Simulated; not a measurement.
# O interstitial in GaN: how the atoms around it move

An O interstitial in GaN, a crystal with space group F4̄3m: charge state −2, in a supercell of 55 atoms. The atoms were relaxed with r²SCAN.

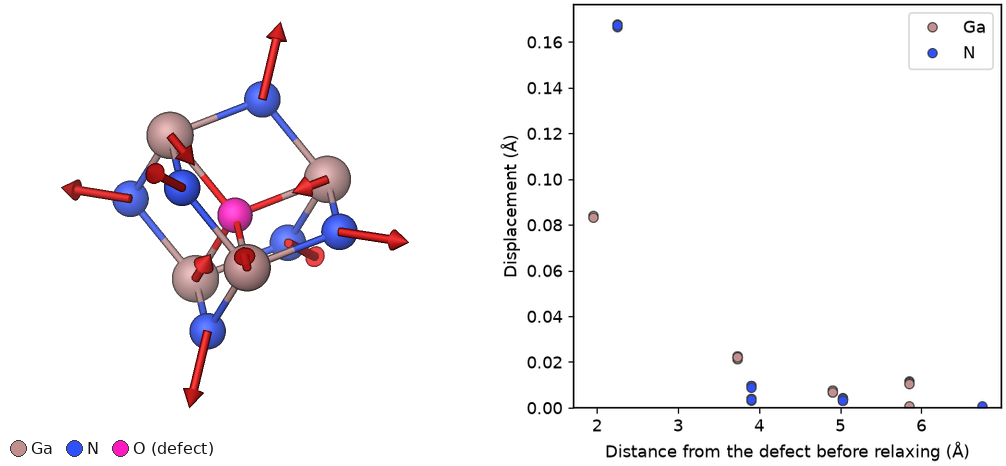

Left: the surroundings of the defect before relaxing, with arrows 9 times as long as the displacements. Right: how far each other atom moves.

The nearest neighbours of the O atom are four Ga. Their distance from it shrinks from 1.95 to 1.86 Å on average. The largest displacement of another atom is 0.17 Å; beyond 4.8 Å, half the shortest distance between a defect and its periodic image, no atom moves by more than 0.02 Å.

Cost of the run (relaxation of atoms, r2SCAN, Ga27N27O, 55 atoms, charge -2, k-mesh 2×2×2, cutoff 500 eV): 8.6 min of wall time on 4 threads of Arm Neoverse N1, shared host.
